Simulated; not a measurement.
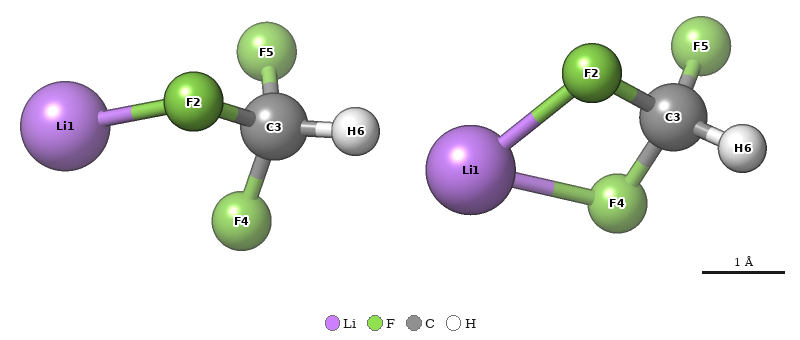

Two geometries of CHF3Li (charge +1) (coarse preliminary run), drawn at one scale. One is the start of a relaxation, the other its converged end. Style: ball-and-stick. Shown at a tilt.

Level of theory: RKS PBE-D4/def2-SVP. (force threshold 0.03 eV/Å; at most 250 steps)

Question: Which geometry has the lower energy?

Answer: The right one is the relaxed one. Li1 moves most after the best rigid fit: 0.59 Å. Largest moves by element: Li 0.59 Å, F 0.43 Å, H 0.28 Å, C 0.12 Å. Among the contacts that change: Li1–F5 2.751 → 3.374 Å, Li1–F4 2.480 → 1.998 Å, Li1–F2 1.884 → 2.001 Å, C3–F4 1.328 → 1.393 Å. New bonds form, among them: Li1–F4 (2.48 → 2.00 Å). Among the angles between lasting bonds that change: Li1–F2–C3 102.7° → 96.6°, F2–C3–F5 105.1° → 109.4°, F4–C3–H6 113.2° → 110.6°. Among other motions, torsion angles change about F2–C3 by about 45°. After 8 geometry steps the energy has fallen by 19.1 kJ/mol. Largest force component: 1.2 eV/Å at the start, 0.0082 eV/Å at the end.

The run behind this (6 atoms in its input) took 5.5 s of wall time on 4 threads of Arm Neoverse V2. The command was `dft run in.yaml --threads 4 --pin off --events-out ev --progress --plain --max-ram 9574MiB`. The host was shared with other jobs. The program was a development build.
